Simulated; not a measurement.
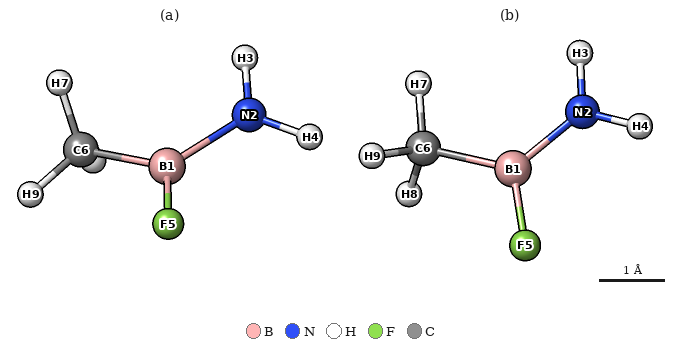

The structure of CH₅BFN before (left) and after (right) a relaxation, at one scale.

A ball-and-stick model, seen from a free direction.

The run prepares the start of a later molecular dynamics calculation, from a guessed geometry.

Theory: RKS B3LYP/6-31G* in the program. Settings: no spin polarisation; force threshold 0.02 eV/Å; at most 40 steps.

Q: Summarise the run.

A: H9 moves most after the best rigid fit: 0.72 Å. By element the largest moves are H 0.72 Å, F 0.70 Å, B 0.21 Å, N 0.18 Å, C 0.04 Å. Some distances before and after: B1–N2 1.550 → 1.404 Å, N2–H3 1.060 → 1.009 Å, B1–F5 1.320 → 1.352 Å, B1–C6 1.600 → 1.577 Å. Bond angles that change, for instance: H3–N2–H4 120.0° → 114.3°, B1–C6–H7 109.5° → 113.7°, N2–B1–C6 120.0° → 123.8°. Among other motions, groups turn about B1–C6 by about 60°. Over 14 accepted moves (18 points after the start) the energy falls by 13.9 kcal/mol. Largest force component: 3.6 eV/Å at the start, 0.0047 eV/Å at the end. The line search rejected the trial steps at points 3, 6, 9, 13 of the run, counted from 0. The run took 52 s on 1 thread of Arm Neoverse V1 (shared host), peak memory 0.16 GiB.
